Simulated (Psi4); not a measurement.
**C2H3I (vinyl iodide) at PBE/def2-TZVPD (density fitting, core potential, sweep point 4)**

Aim: the vertical singlet–triplet gap of C2H3I (vinyl iodide) at PBE/def2-TZVPD (density fitting, core potential, sweep point 4), from 2 runs. 

The results are computed with Psi4 1.11.

**1. The structure to begin with**

C2H3I: 6 atoms, total charge 0, spin state singlet. SMILES: `C=CI`. The coordinates come from a GFN2-xTB relaxation.

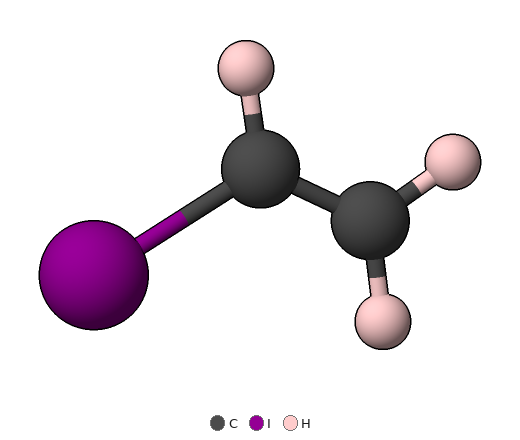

Viewed from a chosen angle; carbon dark grey, iodine purple, hydrogen pink.

**2. The energy at PBE/def2-TZVPD (density fitting, core potential, sweep point 4)**

Input file job.in:

```
memory 1600 mb

molecule molecule1 {
  0 1
  C     -0.623630     0.074510    -0.453950
  C      0.367050     0.159830     0.405510
  I      1.855940    -1.318090     0.606980
  H     -0.746580    -0.761190    -1.121300
  H     -1.360720     0.858360    -0.517770
  H      0.507930     0.986570     1.080530
  symmetry c1
}

set puream true
set scf_type df
set dft_radial_points 99
set dft_spherical_points 590

energy_value = energy("pbe/def2-TZVPD")
```

Launch:

```console
$ psi4 -i job.in -o job.out -n 1
```

job.out:

```text
Psi4 1.11 release

   => Loading Basis Set <=

    Name: DEF2-TZVPD
    Role: ORBITAL
    Keyword: BASIS

    !!!  WARNING: ECP capability is in beta. Please check occupations closely.  !!!

         ---------------------------------------------------------
                                   SCF
                              RKS Reference
                        1 Threads,   1525 MiB Core
         ---------------------------------------------------------

  ==> Geometry <==

    Molecular point group: c1
    Full point group: C1

    Geometry (in Angstrom), charge = 0, multiplicity = 1:

       Center              X                  Y                   Z               Mass
    ------------   -----------------  -----------------  -----------------  -----------------
         C           -2.123268272063     1.135832639935    -0.946935758863    12.000000000000
         C           -1.132588272063     1.221152639935    -0.087475758863    12.000000000000
         I            0.356301727937    -0.256767360065     0.113994241137   126.904471900000
         H           -2.246218272063     0.300132639935    -1.614285758863     1.007825032230
         H           -2.860358272063     1.919682639935    -1.010755758863     1.007825032230
         H           -0.991708272063     2.047892639935     0.587544241137     1.007825032230

  Running in c1 symmetry.

  Rotational constants: A =      1.79650  B =      0.10750  C =      0.10143 [cm^-1]
  Rotational constants: A =  53857.79499  B =   3222.66193  C =   3040.71613 [MHz]
  Nuclear repulsion =  104.687587581209115

  Charge       = 0
  Multiplicity = 1
  Electrons    = 40
  Nalpha       = 20
  Nbeta        = 20

  ==> Algorithm <==

  SCF Algorithm Type is DF.
  DIIS enabled.
  MOM disabled.
  Fractional occupation disabled.
  Guess Type is SAD.
  Energy threshold   = 1.00e-06
  Density threshold  = 1.00e-06
  Integral threshold = 1.00e-12

  ==> Primary Basis <==

  Basis Set: DEF2-TZVPD
    Blend: DEF2-TZVPD
    Number of shells: 60
    Number of basis functions: 160
    Number of Cartesian functions: 182
    Spherical Harmonics?: true
    Max angular momentum: 3

  Core potential: DEF2-TZVPD
    Number of shells: 4
    Number of ECP primitives: 29
    Number of ECP core electrons: 28
    Max angular momentum: 3

  ==> DFT Potential <==

   => LibXC <=

    Version 7.1.2

   => Composite Functional: PBE <=

    PBE GGA Exchange-Correlation Functional

    Deriv               =              1
    GGA                 =           TRUE
    Meta                =          FALSE

    Exchange Hybrid     =          FALSE
    MP2 Hybrid          =          FALSE

   => Exchange Functionals <=

    1.0000     XC_GGA_X_PBE

   => Correlation Functionals <=

    1.0000     XC_GGA_C_PBE

   => LibXC Density Thresholds  <==

    XC_GGA_C_PBE:  1.00E-12
    XC_GGA_X_PBE:  1.00E-15

   => Molecular Quadrature <=

    Radial Scheme          =       TREUTLER
    Pruning Scheme         =           NONE
    Nuclear Scheme         =       TREUTLER

    Blocking Scheme        =         OCTREE
    BS radius alpha        =              1
    Pruning alpha          =              1
    Radial Points          =             99
    Spherical Points       =            590
    Total Points           =         336845
    Total Blocks           =           2489
    Max Points             =            256
    Max Functions          =            158
    Weights Tolerance      =       1.00E-15

   => Loading Basis Set <=

    Name: (DEF2-TZVPD AUX)
    Role: JKFIT
    Keyword: DF_BASIS_SCF

  ==> Integral Setup <==

  DFHelper Memory: AOs need 0.087 GiB; user supplied 0.087 GiB.
  SCF_SUBTYPE=INCORE selected. In-core MEM_DF algorithm will be used.
  Using in-core AOs.

  ==> MemDFJK: Density-Fitted J/K Matrices <==

    J tasked:                   Yes
    K tasked:                    No
    wK tasked:                   No
    Memory [MiB]:                89
    Algorithm:                 Core
    Schwarz Cutoff:           1E-12
    Mask sparsity (%):       1.0078
    Fitting Condition:        1E-10

   => Auxiliary Basis Set <=

  Basis Set: (DEF2-TZVPD AUX)
    Blend: DEF2-UNIVERSAL-JKFIT
    Number of shells: 114
    Number of basis functions: 422
    Number of Cartesian functions: 547
    Spherical Harmonics?: true
    Max angular momentum: 5

  Cached 50.0% of DFT collocation blocks in 0.648 [GiB].

  Minimum eigenvalue in the overlap matrix is 9.5902792678E-06.
  Reciprocal condition number of the overlap matrix is 9.5342330606E-07.
    Using symmetric orthogonalization.

  ==> Pre-Iterations <==

  SCF Guess: Superposition of Atomic Densities via on-the-fly atomic UHF (no occupation information).

   -------------------------
    Irrep   Nso     Nmo
   -------------------------
     A        160     160
   -------------------------
    Total     160     160
   -------------------------

  ==> Iterations <==

                           Total Energy        Delta E     RMS |[F,P]|

   @DF-RKS iter SAD:  -373.21031531423188   -3.73210e+02   0.00000e+00
   @DF-RKS iter   1:  -374.83366037413117   -1.62335e+00   7.79333e-03 ADIIS/DIIS
   @DF-RKS iter   2:  -373.59727710065977    1.23638e+00   1.17109e-02 ADIIS/DIIS
   @DF-RKS iter   3:  -375.52344372916019   -1.92617e+00   2.40265e-03 ADIIS/DIIS
   @DF-RKS iter   4:  -375.51536304001888    8.08069e-03   2.59445e-03 ADIIS/DIIS
   @DF-RKS iter   5:  -375.60227010986682   -8.69071e-02   2.56671e-04 ADIIS/DIIS
   @DF-RKS iter   6:  -375.60323437579996   -9.64266e-04   1.30173e-04 ADIIS/DIIS
   @DF-RKS iter   7:  -375.60345165634868   -2.17281e-04   5.54741e-05 DIIS
   @DF-RKS iter   8:  -375.60348791501946   -3.62587e-05   1.59350e-05 DIIS
   @DF-RKS iter   9:  -375.60349099707690   -3.08206e-06   2.31173e-06 DIIS
   @DF-RKS iter  10:  -375.60349105825458   -6.11777e-08   5.83160e-07 DIIS
  Energy and wave function converged.

  ==> Post-Iterations <==

   Electrons on quadrature grid:
      Ntotal   =   39.9999999399 ; deviation = -6.007e-08

    Orbital Energies [Eh]
    ---------------------

    Doubly Occupied:

       1A     -9.936400     2A     -9.896827     3A     -6.612527
       4A     -4.680569     5A     -4.668984     6A     -4.668453
       7A     -1.817650     8A     -1.814177     9A     -1.813880
      10A     -1.804329    11A     -1.804324    12A     -0.728603
      13A     -0.637417    14A     -0.524643    15A     -0.432850
      16A     -0.393506    17A     -0.314267    18A     -0.294822
      19A     -0.235991    20A     -0.223037

    Virtual:

      21A     -0.064704    22A     -0.054111    23A     -0.002355
      24A      0.011788    25A      0.014637    26A      0.024885
      27A      0.047667    28A      0.051325    29A      0.064921
      30A      0.076342    31A      0.090445    32A      0.093986
      33A      0.102161    34A      0.126064    35A      0.133521
      36A      0.139699    37A      0.153418    38A      0.178643
      39A      0.185024    40A      0.192400    41A      0.202344
      42A      0.217276    43A      0.227354    44A      0.237142
      45A      0.243873    46A      0.265798    47A      0.270384
      48A      0.277922    49A      0.287676    50A      0.288869
      51A      0.311402    52A      0.322090    53A      0.324901
      54A      0.346385    55A      0.351292    56A      0.354643
      57A      0.366821    58A      0.392230    59A      0.393673
      60A      0.412346    61A      0.413952    62A      0.428696
      63A      0.439902    64A      0.452584    65A      0.501592
      66A      0.502728    67A      0.534015    68A      0.543671
      69A      0.582449    70A      0.628274    71A      0.639911
      72A      0.675795    73A      0.688590    74A      0.697570
      75A      0.701520    76A      0.738317    77A      0.769697
      78A      0.774243    79A      0.808900    80A      0.822792
      81A      0.826353    82A      0.832044    83A      0.851001
      84A      0.856219    85A      0.892521    86A      1.008117
      87A      1.026368    88A      1.053097    89A      1.082936
      90A      1.127552    91A      1.172327    92A      1.197170
      93A      1.217339    94A      1.310456    95A      1.362840
      96A      1.432782    97A      1.432814    98A      1.456534
      99A      1.457917   100A      1.493575   101A      1.506774
     102A      1.539902   103A      1.623867   104A      1.701360
     105A      1.751412   106A      1.757374   107A      1.781549
     108A      1.835912   109A      1.877141   110A      1.880908
     111A      1.987854   112A      2.056395   113A      2.084692
     114A      2.238120   115A      2.334564   116A      2.343722
     117A      2.472276   118A      2.511370   119A      2.536284
     120A      2.638992   121A      2.659213   122A      2.702035
     123A      2.738655   124A      2.830377   125A      2.832145
     126A      2.937359   127A      2.941316   128A      2.948172
     129A      2.984436   130A      3.026725   131A      3.037342
     132A      3.044664   133A      3.085349   134A      3.117406
     135A      3.142688   136A      3.192583   137A      3.241625
     138A      3.291853   139A      3.352335   140A      3.378558
     141A      3.398378   142A      3.445566   143A      3.553808
     144A      3.607704   145A      3.700229   146A      4.099059
     147A      4.194807   148A      4.306311   149A      4.350463
     150A      4.430876   151A      4.512761   152A      4.556846
     153A      4.858521   154A     21.945836   155A     22.485285
     156A     34.356891   157A     34.400843   158A     34.642795
     159A     42.788097   160A    118.052599

    Final Occupation by Irrep:
              A
    DOCC [    20 ]
    NA   [    20 ]
    NB   [    20 ]

  @DF-RKS Final Energy:  -375.60349105825458

   => Energetics <=

    Nuclear Repulsion Energy =            104.6875875812091152
    One-Electron Energy =                -830.0515595148071952
    Two-Electron Energy =                 383.7931677648545019
    DFT Exchange-Correlation Energy =     -34.0326868895109484
    Empirical Dispersion Energy =           0.0000000000000000
    VV10 Nonlocal Energy =                  0.0000000000000000
    Total Energy =                       -375.6034910582545763

Computation Completed

Properties will be evaluated at   0.000000,   0.000000,   0.000000 [a0]

Properties computed using the SCF density matrix

 Multipole Moments:

 ------------------------------------------------------------------------------------
     Multipole            Electronic (a.u.)      Nuclear  (a.u.)        Total (a.u.)
 ------------------------------------------------------------------------------------

 L = 1.  Multiply by 2.5417464519 to convert [e a0] to [Debye]
 Dipole X            :         31.2289219          -31.6073341           -0.3784121
 Dipole Y            :        -22.3421182           22.6586394            0.3165212
 Dipole Z            :         10.1020392          -10.1933913           -0.0913520
 Magnitude           :                                                    0.5017236

 ------------------------------------------------------------------------------------

	total time  =         46 seconds =       0.77 minutes

    Psi4 run time: 0:00:45.24
```

Wall time 48 s (1 thread of Intel Xeon Platinum 8259CL at 2.50GHz (Skylake/Cascade Lake), shared host); peak memory 0.97 GiB.

(Continued in part 2 of 2.)
